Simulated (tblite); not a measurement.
C₄H₈FSSi₂: geometry relaxation (part 2 of 4)

The same run, continued: C₄H₈FSSi₂, multiplicity 2; GFN2-xTB geometry optimisation, gas phase (tblite 0.8.0). It belongs to a series of runs on one base structure; here: H removed from Si.

Geometry of the input (Å):
```
C  -3.0303  0.0033  0.0620
C  -1.7183  -0.0633  0.0654
C  -0.6023  0.9390  -0.0680
C  0.0319  0.2797  1.1063
S  1.7539  0.5831  1.4486
Si 3.1197  -0.1682  -0.0055
Si -0.3847  -1.3322  0.2514
F  -0.6845  -2.5163  1.4038
H  -3.4912  0.9887  -0.0821
H  -3.6788  -0.8505  0.1980
H  -0.1322  0.7558  -1.0584
H  -0.9642  1.9766  0.0607
H  -0.5721  0.3408  2.0622
H  4.0337  0.9243  -0.3950
H  2.3725  -0.6400  -1.1657
H  3.9391  -1.2119  0.6399
```

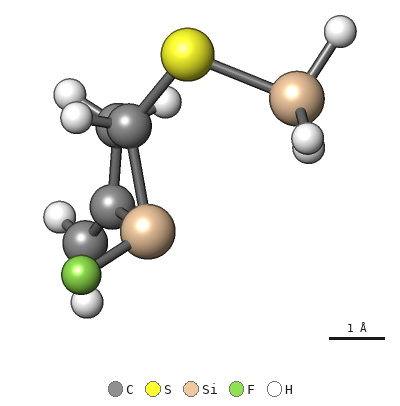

Fig. 1: The geometry at step 44 of the log (ball-and-stick view, seen at a tilt).

Trajectory as extended XYZ, continued
```
16
Properties=species:S:1:pos:R:3:forces:R:3 step=26 energy=-654.27337
C    -2.9908   -0.0735   -0.1297    0.1170  -0.0160  -0.1990
C    -1.6746   -0.1976   -0.0935   -0.0200  -0.0640   0.1060
C    -0.6652    0.9052    0.0812   -0.0850   0.0180   0.0540
C     0.2368    0.2164    1.1152   -0.1520   0.0210  -0.1090
S     1.8909    0.9203    1.3076    0.1170  -0.0870  -0.0720
Si    3.1229   -0.1285   -0.0973    0.0370  -0.0370  -0.0490
Si   -0.4070   -1.5134    0.4450   -0.1020   0.0410   0.0360
F    -1.1068   -2.3838    1.6431    0.0890  -0.0140   0.0500
H    -3.4407    0.9093   -0.1769   -0.0510  -0.0410   0.0050
H    -3.6766   -0.9068   -0.1613    0.1710   0.0160  -0.0020
H    -0.1319    1.1026   -0.8541    0.0520  -0.0540   0.1170
H    -1.1045    1.8371    0.4235   -0.0070   0.1340   0.1150
H    -0.1894    0.3118    2.1179   -0.0660   0.0750  -0.0570
H     4.1023    0.8580   -0.5361   -0.0630  -0.0170   0.0010
H     2.2539   -0.6165   -1.1648    0.0180   0.0450   0.0270
H     3.7732   -1.2316    0.6038   -0.0560  -0.0180  -0.0230
16
Properties=species:S:1:pos:R:3:forces:R:3 step=28 energy=-654.29202
C    -2.9790   -0.0906   -0.1751    0.1290  -0.0350  -0.1760
C    -1.6644   -0.1954   -0.0826   -0.0490  -0.0370   0.0610
C    -0.6726    0.9140    0.1293   -0.0330   0.0050   0.0260
C     0.2468    0.2110    1.1465   -0.1880   0.3370  -0.1240
S     1.9038    0.9251    1.2841    0.1920  -0.1030  -0.0810
Si    3.1270   -0.1391   -0.1296   -0.1120   0.0030   0.0590
Si   -0.4001   -1.5018    0.4827   -0.0980  -0.0350  -0.1490
F    -1.1427   -2.3247    1.6795    0.0450  -0.1370   0.1890
H    -3.4591    0.8758   -0.2283    0.0030   0.0340  -0.0010
H    -3.6419   -0.9364   -0.2448    0.1030  -0.0780   0.0080
H    -0.1316    1.1349   -0.7973    0.0060  -0.0240   0.1210
H    -1.1367    1.8330    0.4827    0.0940   0.0520   0.1260
H    -0.1560    0.3174    2.1573   -0.0400   0.0460  -0.0320
H     4.1145    0.8304   -0.5836   -0.0420  -0.0050   0.0300
H     2.2437   -0.5997   -1.1964    0.0190   0.0030   0.0170
H     3.7408   -1.2450    0.5991   -0.0290  -0.0250  -0.0720
16
Properties=species:S:1:pos:R:3:forces:R:3 step=31 energy=-654.32072
C    -2.9589   -0.1142   -0.2612   -0.0650  -0.0270   0.0160
C    -1.6560   -0.1861   -0.0660   -0.0040   0.1030  -0.0150
C    -0.6904    0.9346    0.1992    0.0200   0.0810  -0.0390
C     0.2469    0.2346    1.1837    0.0700   0.0470   0.0570
S     1.9367    0.9116    1.2519   -0.1030   0.0590   0.0790
Si    3.1240   -0.1602   -0.1713   -0.0950  -0.0140   0.0190
Si   -0.4086   -1.4892    0.5284   -0.0120   0.0040  -0.0150
F    -1.1698   -2.2608    1.7542    0.0770  -0.0990   0.0980
H    -3.4965    0.8240   -0.3043    0.1390   0.0150  -0.0690
H    -3.5732   -0.9904   -0.3656    0.0150  -0.1210  -0.0430
H    -0.1245    1.1820   -0.7009   -0.0910   0.0900  -0.0880
H    -1.1701    1.8376    0.5775    0.0900  -0.0110   0.0630
H    -0.1114    0.3417    2.2089   -0.0070   0.0370   0.0160
H     4.1208    0.7895   -0.6483   -0.0220  -0.0180   0.0860
H     2.2338   -0.5738   -1.2450   -0.0420  -0.0780  -0.0420
H     3.6896   -1.2721    0.5824    0.0300  -0.0670  -0.1240
16
Properties=species:S:1:pos:R:3:forces:R:3 step=33 energy=-654.33245
C    -2.9585   -0.1201   -0.2829   -0.0100  -0.0430   0.0780
C    -1.6578   -0.1725   -0.0644    0.0320  -0.0240   0.0200
C    -0.6921    0.9467    0.2084    0.0020   0.0210  -0.0030
C     0.2455    0.2497    1.1905    0.0380  -0.2270   0.0430
S     1.9393    0.9043    1.2533   -0.0700   0.1230   0.0960
Si    3.1133   -0.1678   -0.1754   -0.0210  -0.0230  -0.0480
Si   -0.4206   -1.4857    0.5360    0.0080   0.0810   0.1660
F    -1.1543   -2.2676    1.7836    0.1250   0.0290  -0.0800
H    -3.5018    0.8141   -0.3241    0.0730  -0.0090  -0.1110
H    -3.5522   -1.0134   -0.3910    0.0300   0.0110  -0.0390
H    -0.1248    1.2006   -0.6866   -0.0880   0.1090  -0.1460
H    -1.1650    1.8424    0.6024    0.0030   0.0890   0.0400
H    -0.1040    0.3581    2.2177   -0.0400   0.0310   0.0270
H     4.1140    0.7815   -0.6516   -0.0440  -0.0390   0.1030
H     2.2307   -0.5740   -1.2584   -0.0560  -0.0720  -0.0260
H     3.6808   -1.2873    0.5663    0.0180  -0.0560  -0.1190
16
Properties=species:S:1:pos:R:3:forces:R:3 step=36 energy=-654.35855
C    -2.9461   -0.1465   -0.3281    0.2010   0.0290   0.0310
C    -1.6550   -0.1493   -0.0454   -0.0080  -0.1470   0.0750
C    -0.6994    0.9782    0.2478   -0.0190  -0.1140   0.0470
C     0.2458    0.2620    1.2245   -0.0670  -0.0130  -0.0730
S     1.9405    0.9079    1.2588    0.1110  -0.0360  -0.0720
Si    3.0799   -0.1894   -0.1991   -0.0560   0.0130   0.0310
Si   -0.4292   -1.4604    0.5794    0.1210   0.0490   0.1200
F    -1.1190   -2.2516    1.8432    0.0620   0.0350  -0.0810
H    -3.4907    0.7834   -0.4080   -0.0940  -0.0860  -0.1220
H    -3.4897   -1.0707   -0.4753    0.0270   0.2350   0.0300
H    -0.1557    1.2569   -0.6592   -0.0660   0.0600   0.0380
H    -1.1593    1.8651    0.6804   -0.0600   0.0120  -0.0570
H    -0.0978    0.3913    2.2539   -0.0010  -0.0070  -0.0300
H     4.1014    0.7474   -0.6535   -0.0510  -0.0100   0.0790
H     2.2092   -0.5848   -1.3015   -0.0460  -0.0070   0.0710
H     3.6575   -1.3305    0.5058   -0.0550  -0.0140  -0.0870
16
Properties=species:S:1:pos:R:3:forces:R:3 step=39 energy=-654.37661
C    -2.8986   -0.1809   -0.4028    0.2530   0.0580   0.0300
C    -1.6359   -0.1566   -0.0044   -0.3030   0.1090  -0.0910
C    -0.7214    0.9979    0.3282   -0.0050   0.0890  -0.0690
C     0.2558    0.2796    1.2702    0.1680   0.2980   0.0600
S     1.9641    0.9281    1.2251   -0.1180  -0.0890   0.0020
Si    3.0434   -0.2099   -0.2431   -0.0190  -0.0100   0.0270
Si   -0.4014   -1.4338    0.6554    0.0560  -0.1510  -0.0610
F    -1.1371   -2.1769    1.9154    0.0520  -0.0690   0.0450
H    -3.4777    0.7211   -0.5400    0.0450  -0.0010  -0.0570
H    -3.4082   -1.1091   -0.6123    0.0400   0.0690   0.0730
H    -0.2072    1.3363   -0.5822   -0.0750  -0.0460   0.1710
H    -1.1905    1.8724    0.7976   -0.0460  -0.2870  -0.1450
H    -0.0642    0.4098    2.3093    0.1390   0.0250  -0.0590
H     4.1007    0.6922   -0.6785   -0.0430   0.0350   0.0400
H     2.1680   -0.5863   -1.3468   -0.0730   0.0260   0.0570
H     3.6026   -1.3749    0.4326   -0.0710  -0.0550  -0.0220
16
Properties=species:S:1:pos:R:3:forces:R:3 step=41 energy=-654.38997
C    -2.8859   -0.1766   -0.4126   -0.1400   0.0430  -0.0610
C    -1.6351   -0.1536    0.0005    0.1080   0.0420   0.0360
C    -0.7232    1.0006    0.3309    0.0120   0.0310  -0.0160
C     0.2609    0.2946    1.2688    0.0570  -0.0130   0.0350
S     1.9646    0.9225    1.2214   -0.0250   0.0540   0.0730
Si    3.0332   -0.2153   -0.2429    0.0270  -0.0600  -0.0380
Si   -0.3971   -1.4351    0.6670    0.0190   0.0190  -0.0690
F    -1.1162   -2.1908    1.9306    0.0510  -0.0230   0.0150
H    -3.4811    0.7123   -0.5635    0.1130   0.0750  -0.0440
H    -3.3926   -1.1029   -0.6190   -0.0150  -0.0820   0.0450
H    -0.2177    1.3534   -0.5707    0.0220  -0.0330  -0.0300
H    -1.1945    1.8636    0.8026   -0.1600  -0.1010  -0.0300
H    -0.0556    0.4236    2.3055    0.0980   0.0390   0.0440
H     4.0883    0.6934   -0.6652   -0.0150   0.0340   0.0150
H     2.1541   -0.5885   -1.3423   -0.0890   0.0310   0.0180
H     3.5904   -1.3921    0.4124   -0.0630  -0.0570   0.0070
16
Properties=species:S:1:pos:R:3:forces:R:3 step=44 energy=-654.40493
C    -2.8539   -0.1857   -0.4600    0.0960  -0.0830   0.0110
C    -1.6213   -0.1524    0.0190   -0.0780  -0.1100  -0.0910
C    -0.7284    1.0110    0.3642   -0.0470  -0.0840   0.0430
C     0.2834    0.3164    1.2874   -0.1380  -0.0880  -0.0220
S     1.9739    0.9469    1.2004    0.1560  -0.0230  -0.0310
Si    3.0082   -0.2344   -0.2651   -0.0320   0.0360   0.0210
Si   -0.3815   -1.4285    0.7103   -0.0910   0.1150   0.0120
F    -1.1025   -2.1812    1.9845    0.1210   0.0770  -0.1110
H    -3.4507    0.6933   -0.6550    0.1470   0.0920  -0.0140
H    -3.3437   -1.1209   -0.6830    0.0360   0.0030   0.0830
H    -0.2527    1.4160   -0.5305    0.0700  -0.0610  -0.0220
H    -1.2412    1.8270    0.8652   -0.1380   0.0720   0.0410
H    -0.0040    0.4519    2.3306    0.0240   0.0310   0.0630
H     4.0723    0.6807   -0.6553   -0.0200  -0.0410  -0.0330
H     2.0961   -0.5884   -1.3460   -0.0410   0.0720   0.0070
H     3.5384   -1.4430    0.3569   -0.0660  -0.0080   0.0420
16
Properties=species:S:1:pos:R:3:forces:R:3 step=46 energy=-654.41887
C    -2.8320   -0.1922   -0.4876    0.1650  -0.0700   0.0320
C    -1.6136   -0.1601    0.0286   -0.1190  -0.0480  -0.1420
C    -0.7390    1.0133    0.3885   -0.0650  -0.0570   0.0180
C     0.2911    0.3287    1.3035   -0.0760   0.0360   0.0120
S     1.9894    0.9586    1.1944    0.0080  -0.1090  -0.0960
Si    2.9913   -0.2469   -0.2788   -0.0960   0.0880   0.0570
Si   -0.3668   -1.4129    0.7259    0.0050   0.0230  -0.0210
F    -1.0803   -2.1610    1.9983    0.0600  -0.0120   0.0130
H    -3.4061    0.6960   -0.7177    0.1260  -0.0250   0.0290
H    -3.3149   -1.1327   -0.7030   -0.0130   0.0560   0.0290
H    -0.2730    1.4322   -0.5055    0.0630  -0.0010   0.0350
H    -1.2959    1.8013    0.8915    0.0250   0.0770   0.0380
H     0.0312    0.4686    2.3544   -0.0310   0.0160   0.0050
H     4.0618    0.6689   -0.6509   -0.0070  -0.0840  -0.0710
H     2.0518   -0.5789   -1.3467    0.0160   0.0920   0.0210
H     3.4975   -1.4740    0.3286   -0.0600   0.0170   0.0420
16
Properties=species:S:1:pos:R:3:forces:R:3 step=49 energy=-654.42900
C    -2.8037   -0.2100   -0.5269   -0.0120   0.0130   0.0170
C    -1.6100   -0.1623    0.0331    0.0980   0.0240   0.0120
C    -0.7594    1.0226    0.4224    0.0260   0.0530  -0.0510
C     0.2860    0.3465    1.3265   -0.0020  -0.0230   0.0300
S     1.9978    0.9500    1.1840   -0.1720   0.0660   0.0470
Si    2.9650   -0.2558   -0.2922    0.0230  -0.0540  -0.0220
Si   -0.3556   -1.3936    0.7442    0.0350  -0.0790   0.0250
F    -1.0556   -2.1344    2.0271    0.0330  -0.0410   0.0290
H    -3.3670    0.6785   -0.7772    0.0510  -0.0290   0.0150
H    -3.2785   -1.1530   -0.7413   -0.0210   0.0260  -0.0320
H    -0.2839    1.4498   -0.4643   -0.0140   0.0570   0.0530
H    -1.3279    1.8042    0.9340    0.0960  -0.0780  -0.0650
H     0.0513    0.4884    2.3825   -0.0370   0.0180  -0.0010
H     4.0538    0.6354   -0.6675    0.0020  -0.0580  -0.0630
H     2.0252   -0.5598   -1.3633   -0.0300   0.0700  -0.0260
H     3.4548   -1.4977    0.3024   -0.0760   0.0350   0.0320
16
Properties=species:S:1:pos:R:3:forces:R:3 step=51 energy=-654.43714
C    -2.7589   -0.2307   -0.5717   -0.2770   0.0190  -0.1220
C    -1.5963   -0.1628    0.0368    0.4080  -0.0550   0.2260
C    -0.7763    1.0350    0.4562    0.1040  -0.0480   0.0180
C     0.2828    0.3656    1.3541   -0.0400  -0.0900  -0.0260
S     1.9872    0.9546    1.1622    0.0110   0.1800   0.0940
Si    2.9315   -0.2710   -0.3104   -0.0020  -0.0450  -0.0470
Si   -0.3391   -1.3819    0.7785   -0.0590  -0.0470   0.0980
F    -1.0225   -2.1190    2.0780    0.0440   0.0060  -0.0590
H    -3.3085    0.6529   -0.8549   -0.0470   0.0730  -0.0060
H    -3.2321   -1.1712   -0.8000    0.0470  -0.0060  -0.0240
H    -0.3029    1.4977   -0.4116   -0.0220   0.0640   0.0010
H    -1.3567    1.7896    0.9921    0.0290  -0.0750  -0.0900
H     0.0778    0.5200    2.4139   -0.0790   0.0050  -0.0030
H     4.0406    0.5938   -0.6874   -0.0010  -0.0520  -0.0450
H     1.9776   -0.5311   -1.3782   -0.0420   0.0410  -0.0690
H     3.3881   -1.5327    0.2659   -0.0740   0.0290   0.0540
16
Properties=species:S:1:pos:R:3:forces:R:3 step=54 energy=-654.45174
C    -2.7152   -0.2427   -0.6056   -0.0030  -0.0010  -0.0430
C    -1.5660   -0.1810    0.0401    0.0210  -0.0140   0.0170
C    -0.7785    1.0289    0.4834    0.0500  -0.0890   0.0000
C     0.2879    0.3707    1.3767    0.1010   0.0380  -0.0200
S     1.9782    0.9929    1.1384    0.1290  -0.0360  -0.0200
Si    2.9016   -0.2800   -0.3302   -0.1540   0.1310   0.0510
Si   -0.3208   -1.3864    0.8166    0.0280   0.0450  -0.0020
F    -1.0105   -2.1036    2.1158   -0.0190  -0.0600   0.0480
H    -3.2412    0.6451   -0.9183   -0.0450   0.0890   0.0320
H    -3.1948   -1.1752   -0.8514    0.0840  -0.0340  -0.0050
H    -0.3238    1.5511   -0.3594    0.0260  -0.0370  -0.0470
H    -1.3919    1.7429    1.0299   -0.0420   0.0110   0.0380
H     0.1057    0.5408    2.4389   -0.0980  -0.0210  -0.0290
H     4.0341    0.5527   -0.7171   -0.0290  -0.0770  -0.0230
H     1.9194   -0.4918   -1.3867    0.0180   0.0140  -0.0520
H     3.3079   -1.5555    0.2523   -0.0670   0.0410   0.0530
16
Properties=species:S:1:pos:R:3:forces:R:3 step=57 energy=-654.46719
C    -2.6594   -0.2568   -0.6515    0.1710   0.0340   0.0620
C    -1.5303   -0.2021    0.0369   -0.1910   0.0860  -0.0540
C    -0.7792    1.0165    0.5147   -0.0130   0.1040  -0.0250
C     0.2983    0.3838    1.4069    0.0680   0.0040  -0.0090
S     1.9789    1.0249    1.1293    0.0270  -0.0220   0.0720
Si    2.8345   -0.2744   -0.3447    0.0270  -0.0150  -0.0620
Si   -0.2968   -1.3839    0.8564    0.1430   0.0020   0.0120
F    -0.9780   -2.0930    2.1640   -0.0500  -0.0520   0.0390
H    -3.1580    0.6453   -0.9807   -0.0290  -0.0690   0.0520
H    -3.1352   -1.1895   -0.9067    0.0690   0.0290  -0.0410
H    -0.3362    1.5957   -0.2944    0.0540  -0.0900  -0.1700
H    -1.4286    1.6963    1.0653   -0.0470  -0.0250   0.1030
H     0.1131    0.5663    2.4665   -0.0070  -0.0280  -0.0240
H     4.0180    0.4685   -0.7722   -0.0910  -0.0330   0.0570
H     1.8616   -0.4263   -1.4201   -0.0150  -0.0180  -0.0170
H     3.1896   -1.5624    0.2539   -0.1170   0.0930   0.0060
16
Properties=species:S:1:pos:R:3:forces:R:3 step=59 energy=-654.47790
C    -2.6152   -0.2630   -0.6851    0.1120   0.0010   0.0860
C    -1.5149   -0.2017    0.0467   -0.0560   0.0420  -0.0170
C    -0.7822    1.0239    0.5341    0.0010   0.0990   0.0440
C     0.3057    0.4030    1.4264   -0.0710  -0.0240   0.0040
S     1.9861    1.0294    1.1367   -0.0310   0.0740   0.1230
Si    2.7793   -0.2754   -0.3576    0.0650  -0.1070  -0.1080
Si   -0.2727   -1.3701    0.8875    0.0100  -0.0530   0.0290
F    -0.9341   -2.0975    2.2029   -0.0140   0.0320  -0.0770
H    -3.1124    0.6347   -1.0311    0.0030  -0.1060   0.0530
H    -3.0730   -1.2026   -0.9477    0.0410   0.0400  -0.0600
H    -0.3474    1.6159   -0.2700    0.0160  -0.0490  -0.1410
H    -1.4490    1.6770    1.1006    0.0280  -0.0150   0.0160
H     0.1043    0.5895    2.4825    0.0960  -0.0070  -0.0070
H     3.9897    0.4068   -0.7902    0.0060   0.0780   0.0360
H     1.8242   -0.3931   -1.4497   -0.0810  -0.0100  -0.0190
H     3.1042   -1.5679    0.2376   -0.1240   0.0040   0.0380
16
Properties=species:S:1:pos:R:3:forces:R:3 step=62 energy=-654.48716
C    -2.5717   -0.2694   -0.7056   -0.0190  -0.0590   0.0080
C    -1.4974   -0.2013    0.0584    0.0880  -0.0440   0.0160
C    -0.7842    1.0335    0.5526    0.0220  -0.1040   0.0070
C     0.3079    0.4171    1.4430    0.0400   0.0180  -0.0120
S     1.9881    1.0405    1.1402    0.0040  -0.0430  -0.0190
Si    2.7442   -0.2821   -0.3785   -0.0650   0.0700   0.0390
Si   -0.2495   -1.3632    0.9116   -0.0670   0.0190  -0.0530
F    -0.9122   -2.0912    2.2242   -0.0320   0.0190  -0.0460
H    -3.0677    0.6192   -1.0673   -0.0200   0.0180   0.0380
H    -3.0217   -1.2057   -0.9873    0.0550  -0.0400  -0.0390
H    -0.3576    1.6249   -0.2592   -0.0450   0.0000   0.0080
H    -1.4711    1.6514    1.1313    0.0710   0.1180  -0.0320
H     0.1129    0.6037    2.4988    0.0890   0.0200   0.0280
H     3.9723    0.3703   -0.8036    0.0250   0.0810   0.0180
H     1.7799   -0.3646   -1.4676   -0.0550  -0.0080  -0.0020
H     3.0199   -1.5741    0.2326   -0.0900  -0.0650   0.0400
```

Run time: the GFN2-xTB geometry optimisation behind this (16 atoms in its input) took 2 s on one thread of Arm Neoverse N1, with a peak memory of 0.18 GiB. The host was shared with other jobs.
